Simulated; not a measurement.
**EuBr₂: single-point calculation**

System: EuBr₂ (I4/mmm, 3 atoms in the cell).
Method: DFT, PBE, plane waves, PAW, Ueff = -5 eV on Eu f.

The structure was built on a prototype by a generator; it need not be a known phase. The run did not end well. Figures and captions count atoms from 1; the log counts them from 0 in places.

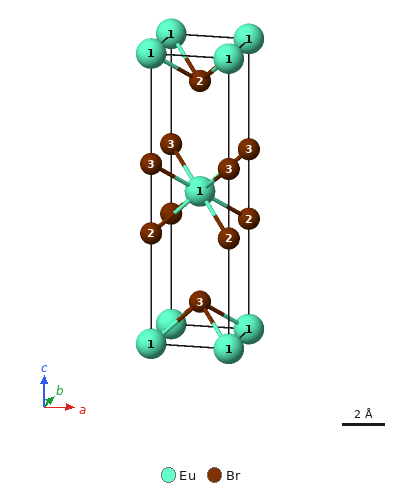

Fig. 1: The structure (ball-and-stick view of the cell 2 times as large as that of the calculation, set on its symmetry axes, seen slightly off an axis; atoms are numbered from 1 in the order of the input).

## The input
```yaml
crystal:
  lattice:
    - [-1.9265194869, 1.9265194869, 7.2069716206]
    - [1.9265194869, -1.9265194869, 7.2069716206]
    - [1.9265194869, 1.9265194869, -7.2069716206]
  atoms:
    - { symbol: Eu, position: [0.0, 0.0, 0.0], spin: 7.0 }
    - { symbol: Br, position: [0.3802772223, 0.3802772223, 0.0] }
    - { symbol: Br, position: [0.6197227777, 0.6197227777, 0.0] }
basis:
  ecutwfc: 420
  ecutrho_ratio: 4
kpoints:
  mp_grid: { grid: [8, 8, 8] }
hamiltonian:
  xc: pbe
  hubbard: { sites: [{ species: Eu, l: f, u_eff: -5.0 }] }
scf:
  occupations: { method: gaussian, width: 0.05 }
  max_iter: 75
output:
  forces: true
  stress: true
magnetization:
  spin_polarized: true
```

Run on 2 threads of Arm Neoverse N1, 98 GiB of memory available, shared host.

Launch command:
```bash
dft run input.yaml --threads 2 --pin off --max-ram 2662MiB --backend cpu --events-out ev --progress --plain --runs-dir out
```

## Log
```
basis.fft_grid_basis auto: the FFT boxes are laid along the combinations [[1, 0, 1], [0, 1, 1], [0, 0, 1]] of the cell's own vectors, 3.853, 3.853 and 7.705 Å long. The dense box has 27×27×54 points. Along the cell's own vectors, as sized, it would have 54×54×54, 4.00 times as many. Of the 16 symmetry operations that the crystal satisfies within crystal.symmetry.tolerance (time reversal apart; of a slab, those that keep its plane) the dense box along the cell's own vectors carries 16, and the one as laid loses 12 of those. basis.fft_grid_basis: typed keeps the cell's own vectors: state it where this run's energies or levels are differenced outside the engine with another run's, or held beside a run that keeps those vectors.
Eu: projections on atomic orbitals take those of the free atom [Kr 4d10] 4f7 5s2 5p6 5d0 6s2, of charge +0.00 (hamiltonian.pseudopotentials.projection_atoms); the dataset's partial waves leave at most 1.0e-3 of an orbital's norm unspanned inside its sphere
Br: projections on atomic orbitals take those of the free atom [Ar 3d10] 4s2 4p5, of charge +0.00 (hamiltonian.pseudopotentials.projection_atoms); the dataset's partial waves leave at most 2.8e-6 of an orbital's norm unspanned inside its sphere
Engine: dft, aarch64-unknown-linux-gnu
Pseudopotentials: kind: paw
Pseudopotential: Eu, paw, valence charge 17, recommended cutoff 420 eV (normal), Eu.paw
Pseudopotential: Br, paw, valence charge 7, recommended cutoff 420 eV (normal), Br.paw
Functional definition: PBE
  parameter kappa = 0.804
  parameter beta = 0.06672455060314922
  exchange = pbe_x(kappa = kappa, mu = beta*pi^2/3)
  correlation = pbe_c(beta = beta)
Crystal: 3 atoms, lattice volume = 106.994 Å³
Basis set: ecut = 420 eV, 2125 PW (Γ), FFT grids on a1+a3, a2+a3, a3, exchange–correlation on 54×54×108 points (8 copies of the dense FFT grid, shifted against one another)
Bands: 23, of which v1, the nominal top of the filled ones, is band 16 counted from 1 (15 counted from 0)
Symmetry: 16 space group operations
Space group: I4/mmm (ITA 139), of the structure as read, at distance tolerance 4.7e-5 Å
Magnetic group: BNS 139.531 (UNI 1191), of the structure as read, at distance tolerance 4.7e-5 Å
k-points: 59 of 512
Non-local potential: Eu, projectors of the file, l = 0: 3, l = 1: 2, l = 2: 2, l = 3: 3
Non-local potential: Br, projectors of the file, l = 0: 2, l = 1: 2, l = 2: 2
PAW form: soft (Blöchl's): semilocal exchange-correlation on the pseudo side does not see the compensation charge
PAW one-centre angular grid: Eu, 590 points (default); XC on 64 Gauss nodes
PAW one-centre angular grid: Br, 110 points (default); XC on 64 Gauss nodes
Initial density: superposition of atomic densities (chi_scale 0.1, normalization cell)
Starting moments: Σ|m| = 7 μB on 1 of 3 sites
Initial wavefunctions: pseudopotential atomic-orbital guess
Functional: x = pbe(κ = 0.804, μ = 0.2195149727645171), c = pbe(β = 0.06672455060314922)
SCF iter   1: F=—  HF=-14348.192807 eV  |F-HF|=—  |Δ(HF+E_count)|=         —  Δρ=4.84e-1 (↑4.35e-1 ↓4.84e-1)  dr2=2.66e0  dr2_m=2.07e2  M=-7.000 μB ∫|m|=7.046 μB  β_m=0.30  ethr=3.10e-3  ⟨swp⟩=6.2  Hψ=12691  notcnv=0
preconditioner: auto → Resta (q_TF=auto, 2.219 Å⁻¹)  ε∞=6.0  [insulator: Δε(μ)=0.850 eV  Ē_g=8.203 eV  σ=0.050 eV  W_gap=1.00  n_scr=20 (ndim 8)  ℏωp=18.3 eV  f_vac=0.122  D(μ)=0.00/eV (n_scr^D=0)  ε∞_Penn≈6.0]
spin=Collinear: Resta preconditioning applied to the charge; magnetization (m = ρ↑ − ρ↓) channel mixes plain (no charge-response kernel on spin).
SCF iter   2: F=—  HF=-14343.071235 eV  |F-HF|=—  |Δ(HF+E_count)|=    5.12e0  Δρ=3.19e-1 (↑3.06e-1 ↓3.19e-1)  dr2=4.55e-1  dr2_m=9.58e1  M=-6.758 μB ∫|m|=6.813 μB  β_m=0.30  ethr=3.10e-3  ⟨swp⟩=3.5  Hψ=6750  notcnv=0  defer=443
SCF iter   3: F=—  HF=-14340.816759 eV  |F-HF|=—  |Δ(HF+E_count)|=    2.25e0  Δρ=2.14e-1 (↑2.14e-1 ↓2.06e-1)  dr2=2.11e-1  dr2_m=4.34e1  M=-6.506 μB ∫|m|=6.565 μB  β_m=1.00  ethr=1.47e-3  ⟨swp⟩=3.0  Hψ=5129  notcnv=0  defer=147
SCF iter   4: F=—  HF=-14333.471255 eV  |F-HF|=—  |Δ(HF+E_count)|=    7.35e0  Δρ=5.58e-2 (↑1.19e-2 ↓5.58e-2)  dr2=1.93e0  dr2_m=1.06e0  M=-7.000 μB ∫|m|=7.027 μB  β_m=1.00  ethr=6.81e-4  ⟨swp⟩=4.2  Hψ=8702  notcnv=0  defer=167
SCF iter   5: F=—  HF=-14334.873857 eV  |F-HF|=—  |Δ(HF+E_count)|=    1.40e0  Δρ=5.63e-3 (↑3.25e-3 ↓5.63e-3)  dr2=1.50e-2  dr2_m=1.48e-2  M=-6.861 μB ∫|m|=6.936 μB  β_m=0.30  ethr=6.81e-4  ⟨swp⟩=4.0  Hψ=7153  notcnv=0  defer=242
Mixer restart at iter 5: flushing history
spin-set hold released at iteration 5 (site moments contracting): the magnetisation degrees of freedom join the quasi-Newton model from the next iteration; the mixer history was flushed
SCF iter   6: F=—  HF=-14337.053131 eV  |F-HF|=—  |Δ(HF+E_count)|=    2.18e0  Δρ=3.24e-2 (↑1.85e-2 ↓3.24e-2)  dr2=1.88e-1  dr2_m=6.26e-1  M=-6.429 μB ∫|m|=6.473 μB  β_m=0.44  ethr=4.85e-5  ⟨swp⟩=2.5  Hψ=6459  notcnv=0  defer=162
SCF iter   7: F=—  HF=-14339.803332 eV  |F-HF|=—  |Δ(HF+E_count)|=    2.75e0  Δρ=2.62e-1 (↑2.62e-1 ↓2.26e-1)  dr2=4.40e0  dr2_m=5.60e1  M=-0.872 μB ∫|m|=1.185 μB  β_m=0.72  ethr=4.85e-5  ⟨swp⟩=4.0  Hψ=7593  notcnv=0  defer=149  recentre
SCF iter   8: F=—  HF=-14340.065011 eV  |F-HF|=—  |Δ(HF+E_count)|=   2.62e-1  Δρ=1.61e-1 (↑1.61e-1 ↓1.19e-1)  dr2=2.27e0  dr2_m=1.89e1  M=-2.739 μB ∫|m|=2.851 μB  β_m=0.56  ethr=4.85e-5  ⟨swp⟩=2.8  Hψ=6123  notcnv=0  defer=127
SCF iter   9: F=—  HF=-14349.171634 eV  |F-HF|=—  |Δ(HF+E_count)|=    9.11e0  Δρ=2.77e-1 (↑2.06e-1 ↓2.77e-1)  dr2=1.04e1  dr2_m=5.29e1  M=-0.548 μB ∫|m|=0.754 μB  β_m=0.16  ethr=4.85e-5  ⟨swp⟩=6.6  Hψ=11454  notcnv=0  defer=34  recentre
SCF iter  10: F=—  HF=-14340.716520 eV  |F-HF|=—  |Δ(HF+E_count)|=    8.46e0  Δρ=2.29e-1 (↑2.29e-1 ↓2.17e-1)  dr2=4.64e0  dr2_m=4.55e1  M=-1.077 μB ∫|m|=1.317 μB  β_m=0.82  ethr=4.85e-5  ⟨swp⟩=4.5  Hψ=9349  notcnv=0  defer=299
SCF iter  11: F=—  HF=-14350.396360 eV  |F-HF|=—  |Δ(HF+E_count)|=    9.68e0  Δρ=1.75e-1 (↑1.75e-1 ↓1.56e-1)  dr2=6.91e0  dr2_m=2.20e1  M=-1.000 μB ∫|m|=1.212 μB  β_m=0.71  ethr=4.85e-5  ⟨swp⟩=3.6  Hψ=8776  notcnv=0  defer=220
SCF iter  12: F=—  HF=-14352.566442 eV  |F-HF|=—  |Δ(HF+E_count)|=    2.17e0  Δρ=1.29e-1 (↑1.28e-1 ↓1.29e-1)  dr2=7.08e0  dr2_m=1.08e1  M=-1.000 μB ∫|m|=1.136 μB  β_m=0.78  ethr=4.85e-5  ⟨swp⟩=4.7  Hψ=7155  notcnv=0  defer=306
SCF iter  13: F=—  HF=-14348.930736 eV  |F-HF|=—  |Δ(HF+E_count)|=    3.64e0  Δρ=1.31e-1 (↑1.31e-1 ↓1.22e-1)  dr2=4.68e0  dr2_m=1.21e1  M=-1.000 μB ∫|m|=1.298 μB  β_m=0.55  ethr=4.85e-5  ⟨swp⟩=3.6  Hψ=6272  notcnv=0  defer=236
SCF iter  14: F=—  HF=-14348.935526 eV  |F-HF|=—  |Δ(HF+E_count)|=   4.79e-3  Δρ=1.25e-1 (↑1.25e-1 ↓1.23e-1)  dr2=4.83e0  dr2_m=1.13e1  M=-0.973 μB ∫|m|=1.240 μB  β_m=0.18  ethr=4.85e-5  ⟨swp⟩=3.4  Hψ=5662  notcnv=0  defer=238
SCF iter  15: F=—  HF=-14345.948856 eV  |F-HF|=—  |Δ(HF+E_count)|=    2.99e0  Δρ=1.35e-1 (↑1.19e-1 ↓1.35e-1)  dr2=5.30e0  dr2_m=1.17e1  M=-0.938 μB ∫|m|=1.039 μB  β_m=0.10  ethr=4.85e-5  ⟨swp⟩=3.2  Hψ=6122  notcnv=0  defer=203
SCF iter  16: F=—  HF=-14343.999565 eV  |F-HF|=—  |Δ(HF+E_count)|=    1.95e0  Δρ=1.19e-1 (↑8.30e-2 ↓1.19e-1)  dr2=3.37e0  dr2_m=7.71e0  M=-0.801 μB ∫|m|=0.917 μB  β_m=0.19  ethr=4.85e-5  ⟨swp⟩=3.1  Hψ=6293  notcnv=0  defer=263
SCF iter  17: F=—  HF=-14344.377284 eV  |F-HF|=—  |Δ(HF+E_count)|=   3.78e-1  Δρ=1.27e-1 (↑1.20e-1 ↓1.27e-1)  dr2=4.22e0  dr2_m=1.17e1  M=0.937 μB ∫|m|=1.044 μB  β_m=0.06  ethr=4.85e-5  ⟨swp⟩=3.3  Hψ=5629  notcnv=0  defer=249
SCF iter  18: F=—  HF=-14342.888040 eV  |F-HF|=—  |Δ(HF+E_count)|=    1.49e0  Δρ=8.18e-2 (↑8.18e-2 ↓5.22e-2)  dr2=2.38e0  dr2_m=2.70e0  M=0.030 μB ∫|m|=0.691 μB  β_m=0.22  ethr=4.85e-5  ⟨swp⟩=3.1  Hψ=8440  notcnv=0  defer=290
SCF iter  19: F=—  HF=-14346.739871 eV  |F-HF|=—  |Δ(HF+E_count)|=    3.85e0  Δρ=8.05e-2 (↑5.41e-2 ↓8.05e-2)  dr2=4.05e0  dr2_m=1.46e0  M=-1.024 μB ∫|m|=1.032 μB  β_m=0.25  ethr=4.85e-5  ⟨swp⟩=4.8  Hψ=9271  notcnv=0  defer=230
SCF iter  20: F=—  HF=-14343.257333 eV  |F-HF|=—  |Δ(HF+E_count)|=    3.48e0  Δρ=9.07e-2 (↑9.07e-2 ↓8.97e-2)  dr2=2.05e0  dr2_m=6.32e0  M=0.654 μB ∫|m|=0.834 μB  β_m=0.20  ethr=4.85e-5  ⟨swp⟩=4.5  Hψ=9103  notcnv=0  defer=217
SCF iter  21: F=—  HF=-14342.689934 eV  |F-HF|=—  |Δ(HF+E_count)|=   5.67e-1  Δρ=1.13e-1 (↑1.02e-1 ↓1.13e-1)  dr2=1.89e0  dr2_m=9.89e0  M=1.070 μB ∫|m|=1.204 μB  β_m=0.24  ethr=4.85e-5  ⟨swp⟩=2.8  Hψ=5430  notcnv=0  defer=233
SCF iter  22: F=—  HF=-14342.668925 eV  |F-HF|=—  |Δ(HF+E_count)|=   2.10e-2  Δρ=1.24e-1 (↑1.07e-1 ↓1.24e-1)  dr2=1.99e0  dr2_m=1.16e1  M=1.181 μB ∫|m|=1.342 μB  β_m=0.32  ethr=4.85e-5  ⟨swp⟩=2.4  Hψ=3939  notcnv=0  defer=195
SCF iter  23: F=—  HF=-14343.487930 eV  |F-HF|=—  |Δ(HF+E_count)|=   8.19e-1  Δρ=1.63e-1 (↑8.15e-2 ↓1.63e-1)  dr2=1.05e1  dr2_m=1.22e1  M=1.528 μB ∫|m|=1.593 μB  β_m=0.05  ethr=4.85e-5  ⟨swp⟩=4.6  Hψ=6869  notcnv=0  defer=191
SCF iter  24: F=—  HF=-14341.584897 eV  |F-HF|=—  |Δ(HF+E_count)|=    1.90e0  Δρ=9.18e-2 (↑5.53e-2 ↓9.18e-2)  dr2=2.86e0  dr2_m=3.69e0  M=0.453 μB ∫|m|=0.993 μB  β_m=0.26  ethr=4.85e-5  ⟨swp⟩=3.4  Hψ=6930  notcnv=1  defer=183
SCF iter  25: F=—  HF=-14341.942928 eV  |F-HF|=—  |Δ(HF+E_count)|=   3.58e-1  Δρ=7.65e-2 (↑7.65e-2 ↓7.42e-2)  dr2=4.43e0  dr2_m=2.22e0  M=0.842 μB ∫|m|=0.940 μB  β_m=0.13  ethr=4.85e-5  ⟨swp⟩=3.4  Hψ=6120  notcnv=0  defer=181
SCF iter  26: F=—  HF=-14341.076406 eV  |F-HF|=—  |Δ(HF+E_count)|=   8.67e-1  Δρ=7.21e-2 (↑7.21e-2 ↓6.35e-2)  dr2=2.88e0  dr2_m=2.25e0  M=1.176 μB ∫|m|=1.254 μB  β_m=0.11  ethr=4.85e-5  ⟨swp⟩=3.4  Hψ=7690  notcnv=0  defer=233
SCF iter  27: F=—  HF=-14340.284644 eV  |F-HF|=—  |Δ(HF+E_count)|=   7.92e-1  Δρ=9.16e-2 (↑7.52e-2 ↓9.16e-2)  dr2=1.00e0  dr2_m=6.28e0  M=2.505 μB ∫|m|=2.522 μB  β_m=0.03  ethr=4.85e-5  ⟨swp⟩=2.6  Hψ=5861  notcnv=0  defer=234
SCF iter  28: F=—  HF=-14341.694448 eV  |F-HF|=—  |Δ(HF+E_count)|=    1.41e0  Δρ=6.31e-2 (↑5.35e-2 ↓6.31e-2)  dr2=3.33e0  dr2_m=8.05e-1  M=0.801 μB ∫|m|=0.928 μB  β_m=0.08  ethr=4.85e-5  ⟨swp⟩=3.0  Hψ=6152  notcnv=0  defer=151
SCF iter  29: F=—  HF=-14340.060151 eV  |F-HF|=—  |Δ(HF+E_count)|=    1.63e0  Δρ=5.24e-2 (↑5.24e-2 ↓3.80e-2)  dr2=2.41e0  dr2_m=3.03e-1  M=0.897 μB ∫|m|=1.056 μB  β_m=0.11  ethr=4.85e-5  ⟨swp⟩=2.8  Hψ=5890  notcnv=0  defer=122
SCF iter  30: F=—  HF=-14339.771863 eV  |F-HF|=—  |Δ(HF+E_count)|=   2.88e-1  Δρ=3.71e-2 (↑3.69e-2 ↓3.71e-2)  dr2=1.05e0  dr2_m=6.13e-1  M=1.723 μB ∫|m|=1.828 μB  β_m=0.41  ethr=4.85e-5  ⟨swp⟩=2.1  Hψ=3498  notcnv=0  defer=104
SCF iter  31: F=—  HF=-14340.394123 eV  |F-HF|=—  |Δ(HF+E_count)|=   6.22e-1  Δρ=6.41e-2 (↑6.41e-2 ↓3.19e-2)  dr2=6.09e-1  dr2_m=1.96e0  M=0.742 μB ∫|m|=1.286 μB  β_m=0.30  ethr=4.85e-5  ⟨swp⟩=2.1  Hψ=5217  notcnv=0  defer=100
SCF iter  32: F=—  HF=-14340.197792 eV  |F-HF|=—  |Δ(HF+E_count)|=   1.96e-1  Δρ=4.06e-2 (↑4.06e-2 ↓2.58e-2)  dr2=3.10e-1  dr2_m=8.01e-1  M=1.642 μB ∫|m|=1.701 μB  β_m=0.22  ethr=4.85e-5  ⟨swp⟩=3.4  Hψ=6593  notcnv=0  defer=90
SCF iter  33: F=—  HF=-14339.846598 eV  |F-HF|=—  |Δ(HF+E_count)|=   3.51e-1  Δρ=5.17e-2 (↑5.13e-2 ↓5.17e-2)  dr2=2.03e-1  dr2_m=2.40e0  M=2.255 μB ∫|m|=2.319 μB  β_m=0.16  ethr=4.85e-5  ⟨swp⟩=2.1  Hψ=4343  notcnv=0  defer=95
```

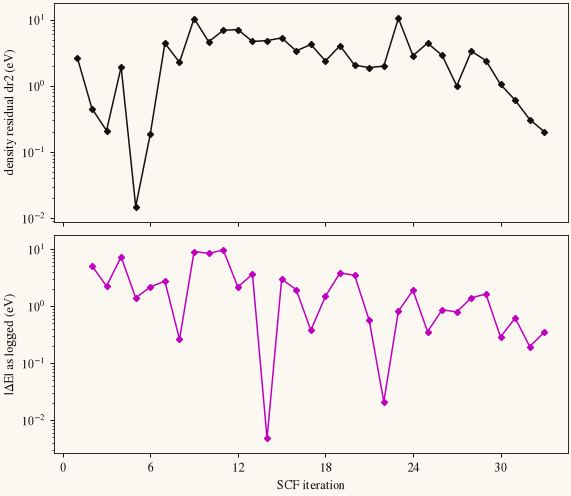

Fig. 2: Convergence of the self-consistent field: density residual dr2 and size of the energy change against the SCF iteration. The run ended after 33 iterations.

```
Error: SIGTERM received: cancelled by the caller after 33 completed SCF iterations
```

## What the run reported

| quantity | value |
| --- | --- |
| outcome | stopped at the time limit |
| space group (tolerance 0.01 Å) | I4/mmm (139) |
| wall time | 61 s (CPU time 1.9 min) |
| peak memory | 0.54 GiB |

A setting was made wrong on purpose: an enormous or negative U (`hamiltonian.hubbard`). Such a U drives the occupations to unphysical values. The run was cut off by its time limit, so the output is incomplete. Warnings of the run: cancelled by the caller after 33 completed SCF iterations.
